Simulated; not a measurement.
Take the following structure.

```yaml
crystal:
  lattice:
    - [5.57178, 0.21627, 0.15563]
    - [-0.15563, -0.02127, -5.67436]
    - [-2.49181, 5.72251, 2.78064]
  atoms:
    - { symbol: K, position: [0.00000, 0.00000, 0.00000] }
    - { symbol: K, position: [0.50277, 0.48908, 0.03006] }
    - { symbol: K, position: [0.76613, 0.25264, 0.49663] }
    - { symbol: K, position: [0.23371, 0.73896, 0.47171] }
    - { symbol: H, position: [0.72049, 0.74500, 0.49675] }
    - { symbol: H, position: [0.22003, 0.22750, 0.48812] }
    - { symbol: H, position: [0.98069, 0.53398, 0.99097] }
    - { symbol: H, position: [0.45855, 0.95527, 0.98116] }
```

What does this file describe?

The formula is KH. Apart from translations it has no symmetry (space group P1). It is a distorted form of a face-centred cubic structure, space group Fm-3m (No. 225) within 0.60 Å: rock salt (NaCl type). One cell contains 4 K, 4 H, 8 atoms in all.

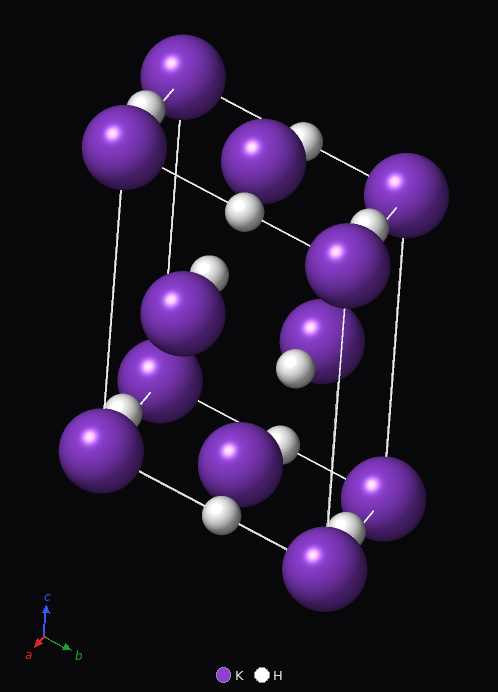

We look at a spheres-only model of the crystal slightly off an axis. One unit cell is outlined, and atoms on its boundary appear in each equivalent place. Colours: potassium purple, hydrogen white.

The model is a known structure type with the cell strained and the atoms shaken on purpose; its atoms and cell weren't optimised. An electronic-structure calculation with the program was run on it.

The run behind this (8 atoms in its input) needed 78 s on one thread (processor not recorded). The program was a development build.
